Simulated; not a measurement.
**Molecular dynamics of SiNH7O (part 1 of 3)**

- system: SiNH7O
- method: RKS PBE0/6-31G*

It belongs to a series of runs on one base structure; here: dynamics from the highest image of the converged band. Figures and captions count atoms from 1; the log counts them from 0 in places.

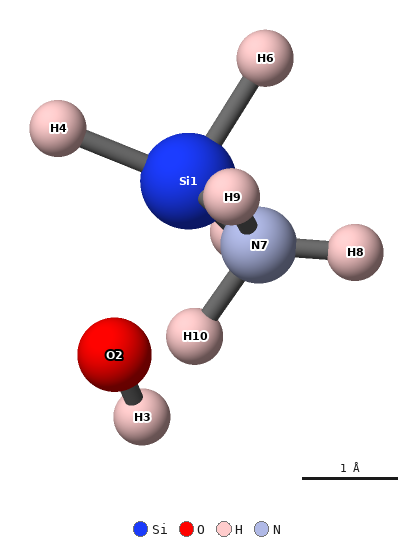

Figure 1. The structure as given in the input (ball-and-stick view, seen at a tilt; atoms are numbered from 1 in the order of the input). Bond lengths as drawn: H–N 1.02 to 1.22 Å, H–O 0.97 Å, H–Si 1.49 to 1.52 Å and N–Si 1.91 Å.

## Input file
```yaml
crystal:
  periodic: [false, false, false]
  atoms:
    - { symbol: Si, position_ang: [0.193713, -0.255264, -0.018917] }
    - { symbol: O, position_ang: [0.313323, 0.218429, 1.937489] }
    - { symbol: H, position_ang: [-0.553929, 0.361615, 2.338054] }
    - { symbol: H, position_ang: [1.204747, 0.800711, -0.286095] }
    - { symbol: H, position_ang: [-1.268371, 0.059724, 0.055094] }
    - { symbol: H, position_ang: [0.18451, -0.956328, -1.372145] }
    - { symbol: "N", position_ang: [0.844724, -1.777224, 0.932261] }
    - { symbol: H, position_ang: [0.269942, -2.610709, 0.838115] }
    - { symbol: H, position_ang: [1.80838, -2.024615, 0.718621] }
    - { symbol: H, position_ang: [0.651961, -1.017838, 1.866824] }
basis:
  gaussian: { orbitals: "6-31G*" }
hamiltonian:
  xc: pbe0
md:
  timestep: 0.5
  n_steps: 200
  ensemble: nve
  temperature: 300.0
  initial_velocities: maxwell_boltzmann
  seed: 2988
```

Launched with:
```bash
dft run input.yaml --threads 1 --pin off --max-ram 2048MiB --backend cpu --events-out ev --progress --plain --runs-dir out
```

## Log
```
Engine: dft, aarch64-unknown-linux-gnu
Functional definition: PBE0
  parameter a = 0.25
  parameter kappa = 0.804
  parameter beta = 0.06672455060314922
  exchange = (1 - a)*pbe_x(kappa = kappa, mu = beta*pi^2/3) + a*exact_x
  correlation = pbe_c(beta = beta)
710 factors; integrals over basis functions are off by at most 6.9e-4 eV
mean field evaluation 1: about -11514.1005 eV, gradient 5.7e1 eV
mean field evaluation 2: about -11508.4327 eV, gradient 7.8e1 eV
mean field evaluation 4: about -11519.8723 eV, gradient 3.9e0 eV
mean field evaluation 8: about -11519.9189 eV, gradient 6.7e-2 eV
mean field -11519.91888641 eV, -423.3492105941 hartree, gradient 6.5e-5 eV, S^2 0.000000; 0 other end points of the search recorded, 0 dependent functions left out
the calculation of the forces begins
reference -11519.91890861 eV, -423.3492114098 hartree; 18, 18 occupied and 45, 45 virtual orbitals, 710 factors
md step     0: t =     0.00 fs  T =   300.0 K  F+E_penalty+E_count = -11519.91888641 eV  E_kin = 0.310224 eV  conserved = -11519.60866241 eV  (23 SCF iters)
these checks for a lower state are left out or cut short: starts, cluster_reference, orbital_swaps, neighbouring_geometries, increment
710 factors; integrals over basis functions are off by at most 6.9e-4 eV
mean field evaluation 16: about -11519.8860 eV, gradient 1.2e0 eV
mean field -11519.90865619 eV, -423.3488346406 hartree, gradient 8.9e-5 eV, S^2 0.000000; 0 other end points of the search recorded, 0 dependent functions left out
the calculation of the forces begins
reference -11519.90867836 eV, -423.3488354552 hartree; 18, 18 occupied and 45, 45 virtual orbitals, 710 factors
md step     1: t =     0.50 fs  T =   290.3 K  F+E_penalty+E_count = -11519.90865619 eV  E_kin = 0.300155 eV  conserved = -11519.60850083 eV  (24 SCF iters)
[... from here on the SCF iterations and repeated set-up lines of each step are left out, up to the last step ...]
md step     2: t =     1.00 fs  T =   263.9 K  F+E_penalty+E_count = -11519.88086261 eV  E_kin = 0.272893 eV  conserved = -11519.60796942 eV  (25 SCF iters)
md step     3: t =     1.50 fs  T =   228.8 K  F+E_penalty+E_count = -11519.84387820 eV  E_kin = 0.236599 eV  conserved = -11519.60727902 eV  (25 SCF iters)
md step     4: t =     2.00 fs  T =   195.0 K  F+E_penalty+E_count = -11519.80841315 eV  E_kin = 0.201658 eV  conserved = -11519.60675476 eV  (25 SCF iters)
md step     5: t =     2.50 fs  T =   170.2 K  F+E_penalty+E_count = -11519.78261104 eV  E_kin = 0.175987 eV  conserved = -11519.60662369 eV  (25 SCF iters)
md step     6: t =     3.00 fs  T =   156.5 K  F+E_penalty+E_count = -11519.76865905 eV  E_kin = 0.161809 eV  conserved = -11519.60684961 eV  (25 SCF iters)
md step     7: t =     3.50 fs  T =   150.9 K  F+E_penalty+E_count = -11519.76326882 eV  E_kin = 0.156080 eV  conserved = -11519.60718932 eV  (25 SCF iters)
md step     8: t =     4.00 fs  T =   148.8 K  F+E_penalty+E_count = -11519.76125059 eV  E_kin = 0.153850 eV  conserved = -11519.60740082 eV  (25 SCF iters)
md step     9: t =     4.50 fs  T =   146.8 K  F+E_penalty+E_count = -11519.75919388 eV  E_kin = 0.151801 eV  conserved = -11519.60739281 eV  (25 SCF iters)
md step    10: t =     5.00 fs  T =   144.8 K  F+E_penalty+E_count = -11519.75699029 eV  E_kin = 0.149767 eV  conserved = -11519.60722367 eV  (25 SCF iters)
md step    11: t =     5.50 fs  T =   145.1 K  F+E_penalty+E_count = -11519.75706544 eV  E_kin = 0.150046 eV  conserved = -11519.60701987 eV  (25 SCF iters)
md step    12: t =     6.00 fs  T =   150.4 K  F+E_penalty+E_count = -11519.76247161 eV  E_kin = 0.155571 eV  conserved = -11519.60690047 eV  (24 SCF iters)
md step    13: t =     6.50 fs  T =   162.5 K  F+E_penalty+E_count = -11519.77500516 eV  E_kin = 0.168066 eV  conserved = -11519.60693949 eV  (26 SCF iters)
md step    14: t =     7.00 fs  T =   180.7 K  F+E_penalty+E_count = -11519.79400344 eV  E_kin = 0.186850 eV  conserved = -11519.60715343 eV  (28 SCF iters)
md step    15: t =     7.50 fs  T =   201.7 K  F+E_penalty+E_count = -11519.81606707 eV  E_kin = 0.208567 eV  conserved = -11519.60750055 eV  (28 SCF iters)
md step    16: t =     8.00 fs  T =   220.3 K  F+E_penalty+E_count = -11519.83573626 eV  E_kin = 0.227849 eV  conserved = -11519.60788696 eV  (28 SCF iters)
md step    17: t =     8.50 fs  T =   231.0 K  F+E_penalty+E_count = -11519.84701648 eV  E_kin = 0.238836 eV  conserved = -11519.60818072 eV  (28 SCF iters)
md step    18: t =     9.00 fs  T =   229.4 K  F+E_penalty+E_count = -11519.84549232 eV  E_kin = 0.237251 eV  conserved = -11519.60824144 eV  (25 SCF iters)
md step    19: t =     9.50 fs  T =   215.2 K  F+E_penalty+E_count = -11519.83051181 eV  E_kin = 0.222536 eV  conserved = -11519.60797537 eV  (29 SCF iters)
md step    20: t =    10.00 fs  T =   192.6 K  F+E_penalty+E_count = -11519.80655421 eV  E_kin = 0.199146 eV  conserved = -11519.60740845 eV  (28 SCF iters)
md step    21: t =    10.50 fs  T =   170.1 K  F+E_penalty+E_count = -11519.78266644 eV  E_kin = 0.175928 eV  conserved = -11519.60673797 eV  (28 SCF iters)
md step    22: t =    11.00 fs  T =   157.7 K  F+E_penalty+E_count = -11519.76932738 eV  E_kin = 0.163054 eV  conserved = -11519.60627380 eV  (28 SCF iters)
md step    23: t =    11.50 fs  T =   162.0 K  F+E_penalty+E_count = -11519.77372899 eV  E_kin = 0.167474 eV  conserved = -11519.60625486 eV  (28 SCF iters)
md step    24: t =    12.00 fs  T =   183.3 K  F+E_penalty+E_count = -11519.79621735 eV  E_kin = 0.189545 eV  conserved = -11519.60667282 eV  (24 SCF iters)
md step    25: t =    12.50 fs  T =   215.8 K  F+E_penalty+E_count = -11519.83041485 eV  E_kin = 0.223130 eV  conserved = -11519.60728454 eV  (25 SCF iters)
md step    26: t =    13.00 fs  T =   250.5 K  F+E_penalty+E_count = -11519.86683933 eV  E_kin = 0.259038 eV  conserved = -11519.60780134 eV  (25 SCF iters)
md step    27: t =    13.50 fs  T =   279.7 K  F+E_penalty+E_count = -11519.89730718 eV  E_kin = 0.289246 eV  conserved = -11519.60806153 eV  (24 SCF iters)
md step    28: t =    14.00 fs  T =   299.3 K  F+E_penalty+E_count = -11519.91754466 eV  E_kin = 0.309484 eV  conserved = -11519.60806046 eV  (24 SCF iters)
md step    29: t =    14.50 fs  T =   309.0 K  F+E_penalty+E_count = -11519.92742736 eV  E_kin = 0.319547 eV  conserved = -11519.60787993 eV  (25 SCF iters)
md step    30: t =    15.00 fs  T =   311.6 K  F+E_penalty+E_count = -11519.92979845 eV  E_kin = 0.322186 eV  conserved = -11519.60761289 eV  (25 SCF iters)
md step    31: t =    15.50 fs  T =   311.0 K  F+E_penalty+E_count = -11519.92897552 eV  E_kin = 0.321638 eV  conserved = -11519.60733721 eV  (25 SCF iters)
md step    32: t =    16.00 fs  T =   311.7 K  F+E_penalty+E_count = -11519.92942393 eV  E_kin = 0.322299 eV  conserved = -11519.60712452 eV  (25 SCF iters)
md step    33: t =    16.50 fs  T =   316.7 K  F+E_penalty+E_count = -11519.93454432 eV  E_kin = 0.327496 eV  conserved = -11519.60704822 eV  (25 SCF iters)
md step    34: t =    17.00 fs  T =   327.2 K  F+E_penalty+E_count = -11519.94551895 eV  E_kin = 0.338359 eV  conserved = -11519.60715951 eV  (25 SCF iters)
md step    35: t =    17.50 fs  T =   341.5 K  F+E_penalty+E_count = -11519.96060839 eV  E_kin = 0.353174 eV  conserved = -11519.60743432 eV  (25 SCF iters)
md step    36: t =    18.00 fs  T =   355.8 K  F+E_penalty+E_count = -11519.97563606 eV  E_kin = 0.367892 eV  conserved = -11519.60774423 eV  (25 SCF iters)
md step    37: t =    18.50 fs  T =   365.7 K  F+E_penalty+E_count = -11519.98601319 eV  E_kin = 0.378112 eV  conserved = -11519.60790128 eV  (23 SCF iters)
md step    38: t =    19.00 fs  T =   369.2 K  F+E_penalty+E_count = -11519.98959114 eV  E_kin = 0.381825 eV  conserved = -11519.60776587 eV  (25 SCF iters)
md step    39: t =    19.50 fs  T =   368.8 K  F+E_penalty+E_count = -11519.98868585 eV  E_kin = 0.381324 eV  conserved = -11519.60736150 eV  (25 SCF iters)
md step    40: t =    20.00 fs  T =   370.1 K  F+E_penalty+E_count = -11519.98960783 eV  E_kin = 0.382704 eV  conserved = -11519.60690347 eV  (25 SCF iters)
md step    41: t =    20.50 fs  T =   379.7 K  F+E_penalty+E_count = -11519.99936428 eV  E_kin = 0.392685 eV  conserved = -11519.60667946 eV  (25 SCF iters)
md step    42: t =    21.00 fs  T =   400.9 K  F+E_penalty+E_count = -11520.02136741 eV  E_kin = 0.414529 eV  conserved = -11519.60683874 eV  (25 SCF iters)
md step    43: t =    21.50 fs  T =   431.2 K  F+E_penalty+E_count = -11520.05321499 eV  E_kin = 0.445936 eV  conserved = -11519.60727937 eV  (25 SCF iters)
md step    44: t =    22.00 fs  T =   464.6 K  F+E_penalty+E_count = -11520.08817030 eV  E_kin = 0.480424 eV  conserved = -11519.60774668 eV  (24 SCF iters)
md step    45: t =    22.50 fs  T =   494.1 K  F+E_penalty+E_count = -11520.11894628 eV  E_kin = 0.510915 eV  conserved = -11519.60803159 eV  (24 SCF iters)
md step    46: t =    23.00 fs  T =   515.3 K  F+E_penalty+E_count = -11520.14093614 eV  E_kin = 0.532861 eV  conserved = -11519.60807550 eV  (24 SCF iters)
md step    47: t =    23.50 fs  T =   527.4 K  F+E_penalty+E_count = -11520.15326591 eV  E_kin = 0.545329 eV  conserved = -11519.60793664 eV  (24 SCF iters)
md step    48: t =    24.00 fs  T =   532.2 K  F+E_penalty+E_count = -11520.15803761 eV  E_kin = 0.550334 eV  conserved = -11519.60770374 eV  (24 SCF iters)
md step    49: t =    24.50 fs  T =   533.4 K  F+E_penalty+E_count = -11520.15899484 eV  E_kin = 0.551555 eV  conserved = -11519.60744017 eV  (24 SCF iters)
md step    50: t =    25.00 fs  T =   535.1 K  F+E_penalty+E_count = -11520.16047511 eV  E_kin = 0.553294 eV  conserved = -11519.60718145 eV  (24 SCF iters)
md step    51: t =    25.50 fs  T =   541.3 K  F+E_penalty+E_count = -11520.16672838 eV  E_kin = 0.559758 eV  conserved = -11519.60697026 eV  (24 SCF iters)
md step    52: t =    26.00 fs  T =   555.3 K  F+E_penalty+E_count = -11520.18114259 eV  E_kin = 0.574259 eV  conserved = -11519.60688405 eV  (27 SCF iters)
md step    53: t =    26.50 fs  T =   578.3 K  F+E_penalty+E_count = -11520.20502664 eV  E_kin = 0.598015 eV  conserved = -11519.60701137 eV  (27 SCF iters)
md step    54: t =    27.00 fs  T =   608.3 K  F+E_penalty+E_count = -11520.23636146 eV  E_kin = 0.628996 eV  conserved = -11519.60736574 eV  (27 SCF iters)
md step    55: t =    27.50 fs  T =   640.1 K  F+E_penalty+E_count = -11520.26974051 eV  E_kin = 0.661926 eV  conserved = -11519.60781496 eV  (27 SCF iters)
md step    56: t =    28.00 fs  T =   667.6 K  F+E_penalty+E_count = -11520.29846727 eV  E_kin = 0.690351 eV  conserved = -11519.60811661 eV  (27 SCF iters)
md step    57: t =    28.50 fs  T =   686.7 K  F+E_penalty+E_count = -11520.31817694 eV  E_kin = 0.710095 eV  conserved = -11519.60808160 eV  (27 SCF iters)
md step    58: t =    29.00 fs  T =   698.0 K  F+E_penalty+E_count = -11520.32954467 eV  E_kin = 0.721793 eV  conserved = -11519.60775161 eV  (24 SCF iters)
md step    59: t =    29.50 fs  T =   706.1 K  F+E_penalty+E_count = -11520.33757344 eV  E_kin = 0.730170 eV  conserved = -11519.60740359 eV  (27 SCF iters)
md step    60: t =    30.00 fs  T =   715.8 K  F+E_penalty+E_count = -11520.34749223 eV  E_kin = 0.740167 eV  conserved = -11519.60732541 eV  (27 SCF iters)
md step    61: t =    30.50 fs  T =   728.2 K  F+E_penalty+E_count = -11520.36054597 eV  E_kin = 0.752987 eV  conserved = -11519.60755936 eV  (27 SCF iters)
md step    62: t =    31.00 fs  T =   740.2 K  F+E_penalty+E_count = -11520.37331550 eV  E_kin = 0.765422 eV  conserved = -11519.60789323 eV  (24 SCF iters)
md step    63: t =    31.50 fs  T =   747.2 K  F+E_penalty+E_count = -11520.38074538 eV  E_kin = 0.772662 eV  conserved = -11519.60808324 eV  (24 SCF iters)
md step    64: t =    32.00 fs  T =   746.3 K  F+E_penalty+E_count = -11520.37976336 eV  E_kin = 0.771719 eV  conserved = -11519.60804398 eV  (24 SCF iters)
md step    65: t =    32.50 fs  T =   737.7 K  F+E_penalty+E_count = -11520.37071506 eV  E_kin = 0.762868 eV  conserved = -11519.60784667 eV  (24 SCF iters)
md step    66: t =    33.00 fs  T =   724.2 K  F+E_penalty+E_count = -11520.35644888 eV  E_kin = 0.748838 eV  conserved = -11519.60761090 eV  (24 SCF iters)
md step    67: t =    33.50 fs  T =   709.0 K  F+E_penalty+E_count = -11520.34055937 eV  E_kin = 0.733144 eV  conserved = -11519.60741525 eV  (24 SCF iters)
md step    68: t =    34.00 fs  T =   695.2 K  F+E_penalty+E_count = -11520.32615168 eV  E_kin = 0.718877 eV  conserved = -11519.60727462 eV  (24 SCF iters)
md step    69: t =    34.50 fs  T =   685.0 K  F+E_penalty+E_count = -11520.31548926 eV  E_kin = 0.708307 eV  conserved = -11519.60718187 eV  (24 SCF iters)
md step    70: t =    35.00 fs  T =   679.7 K  F+E_penalty+E_count = -11520.30998782 eV  E_kin = 0.702827 eV  conserved = -11519.60716047 eV  (27 SCF iters)
md step    71: t =    35.50 fs  T =   679.4 K  F+E_penalty+E_count = -11520.30983054 eV  E_kin = 0.702558 eV  conserved = -11519.60727279 eV  (27 SCF iters)
md step    72: t =    36.00 fs  T =   682.3 K  F+E_penalty+E_count = -11520.31312047 eV  E_kin = 0.705564 eV  conserved = -11519.60755625 eV  (27 SCF iters)
md step    73: t =    36.50 fs  T =   684.3 K  F+E_penalty+E_count = -11520.31551057 eV  E_kin = 0.707581 eV  conserved = -11519.60792917 eV  (27 SCF iters)
md step    74: t =    37.00 fs  T =   680.2 K  F+E_penalty+E_count = -11520.31159043 eV  E_kin = 0.703413 eV  conserved = -11519.60817788 eV  (26 SCF iters)
md step    75: t =    37.50 fs  T =   667.3 K  F+E_penalty+E_count = -11520.29810922 eV  E_kin = 0.690023 eV  conserved = -11519.60808579 eV  (27 SCF iters)
md step    76: t =    38.00 fs  T =   647.4 K  F+E_penalty+E_count = -11520.27705411 eV  E_kin = 0.669415 eV  conserved = -11519.60763887 eV  (27 SCF iters)
md step    77: t =    38.50 fs  T =   627.2 K  F+E_penalty+E_count = -11520.25565152 eV  E_kin = 0.648545 eV  conserved = -11519.60710609 eV  (25 SCF iters)
md step    78: t =    39.00 fs  T =   614.5 K  F+E_penalty+E_count = -11520.24227249 eV  E_kin = 0.635421 eV  conserved = -11519.60685199 eV  (27 SCF iters)
md step    79: t =    39.50 fs  T =   613.1 K  F+E_penalty+E_count = -11520.24104620 eV  E_kin = 0.634027 eV  conserved = -11519.60701903 eV  (27 SCF iters)
md step    80: t =    40.00 fs  T =   621.1 K  F+E_penalty+E_count = -11520.24971652 eV  E_kin = 0.642297 eV  conserved = -11519.60741924 eV  (27 SCF iters)
md step    81: t =    40.50 fs  T =   633.0 K  F+E_penalty+E_count = -11520.26228872 eV  E_kin = 0.654543 eV  conserved = -11519.60774612 eV  (27 SCF iters)
md step    82: t =    41.00 fs  T =   643.8 K  F+E_penalty+E_count = -11520.27355463 eV  E_kin = 0.665723 eV  conserved = -11519.60783165 eV  (27 SCF iters)
md step    83: t =    41.50 fs  T =   651.9 K  F+E_penalty+E_count = -11520.28177549 eV  E_kin = 0.674071 eV  conserved = -11519.60770467 eV  (27 SCF iters)
md step    84: t =    42.00 fs  T =   658.6 K  F+E_penalty+E_count = -11520.28848188 eV  E_kin = 0.680994 eV  conserved = -11519.60748760 eV  (27 SCF iters)
md step    85: t =    42.50 fs  T =   666.7 K  F+E_penalty+E_count = -11520.29675661 eV  E_kin = 0.689472 eV  conserved = -11519.60728417 eV  (27 SCF iters)
md step    86: t =    43.00 fs  T =   679.4 K  F+E_penalty+E_count = -11520.30965778 eV  E_kin = 0.702520 eV  conserved = -11519.60713759 eV  (27 SCF iters)
md step    87: t =    43.50 fs  T =   698.6 K  F+E_penalty+E_count = -11520.32946191 eV  E_kin = 0.722406 eV  conserved = -11519.60705558 eV  (27 SCF iters)
md step    88: t =    44.00 fs  T =   725.6 K  F+E_penalty+E_count = -11520.35742950 eV  E_kin = 0.750374 eV  conserved = -11519.60705596 eV  (27 SCF iters)
md step    89: t =    44.50 fs  T =   760.4 K  F+E_penalty+E_count = -11520.39346185 eV  E_kin = 0.786275 eV  conserved = -11519.60718696 eV  (27 SCF iters)
md step    90: t =    45.00 fs  T =   800.6 K  F+E_penalty+E_count = -11520.43540210 eV  E_kin = 0.827914 eV  conserved = -11519.60748805 eV  (27 SCF iters)
md step    91: t =    45.50 fs  T =   842.0 K  F+E_penalty+E_count = -11520.47855994 eV  E_kin = 0.870646 eV  conserved = -11519.60791370 eV  (27 SCF iters)
md step    92: t =    46.00 fs  T =   878.3 K  F+E_penalty+E_count = -11520.51655217 eV  E_kin = 0.908263 eV  conserved = -11519.60828918 eV  (27 SCF iters)
md step    93: t =    46.50 fs  T =   904.8 K  F+E_penalty+E_count = -11520.54400167 eV  E_kin = 0.935621 eV  conserved = -11519.60838017 eV  (27 SCF iters)
md step    94: t =    47.00 fs  T =   920.5 K  F+E_penalty+E_count = -11520.55997408 eV  E_kin = 0.951904 eV  conserved = -11519.60807026 eV  (27 SCF iters)
md step    95: t =    47.50 fs  T =   930.3 K  F+E_penalty+E_count = -11520.56951344 eV  E_kin = 0.961996 eV  conserved = -11519.60751768 eV  (27 SCF iters)
md step    96: t =    48.00 fs  T =   941.9 K  F+E_penalty+E_count = -11520.58112494 eV  E_kin = 0.974031 eV  conserved = -11519.60709425 eV  (24 SCF iters)
md step    97: t =    48.50 fs  T =   961.4 K  F+E_penalty+E_count = -11520.60124419 eV  E_kin = 0.994156 eV  conserved = -11519.60708794 eV  (27 SCF iters)
md step    98: t =    49.00 fs  T =   988.8 K  F+E_penalty+E_count = -11520.62999588 eV  E_kin = 1.022541 eV  conserved = -11519.60745446 eV  (27 SCF iters)
md step    99: t =    49.50 fs  T =  1019.1 K  F+E_penalty+E_count = -11520.66176388 eV  E_kin = 1.053870 eV  conserved = -11519.60789421 eV  (27 SCF iters)
md step   100: t =    50.00 fs  T =  1045.8 K  F+E_penalty+E_count = -11520.68954523 eV  E_kin = 1.081407 eV  conserved = -11519.60813828 eV  (27 SCF iters)
md step   101: t =    50.50 fs  T =  1064.7 K  F+E_penalty+E_count = -11520.70906994 eV  E_kin = 1.100955 eV  conserved = -11519.60811488 eV  (27 SCF iters)
md step   102: t =    51.00 fs  T =  1075.6 K  F+E_penalty+E_count = -11520.72011723 eV  E_kin = 1.112208 eV  conserved = -11519.60790887 eV  (27 SCF iters)
md step   103: t =    51.50 fs  T =  1081.0 K  F+E_penalty+E_count = -11520.72543942 eV  E_kin = 1.117801 eV  conserved = -11519.60763799 eV  (27 SCF iters)
md step   104: t =    52.00 fs  T =  1084.7 K  F+E_penalty+E_count = -11520.72901542 eV  E_kin = 1.121635 eV  conserved = -11519.60738036 eV  (27 SCF iters)
md step   105: t =    52.50 fs  T =  1090.4 K  F+E_penalty+E_count = -11520.73477323 eV  E_kin = 1.127599 eV  conserved = -11519.60717391 eV  (27 SCF iters)
md step   106: t =    53.00 fs  T =  1101.3 K  F+E_penalty+E_count = -11520.74587865 eV  E_kin = 1.138827 eV  conserved = -11519.60705163 eV  (27 SCF iters)
```

The PBE0/6-31G* dynamics run behind this (10 atoms in its input) took 5.8 min of wall time on one thread of Arm Neoverse V2, with a peak memory of 0.11 GiB. The host was shared, so the time is rough. The program was a development build.
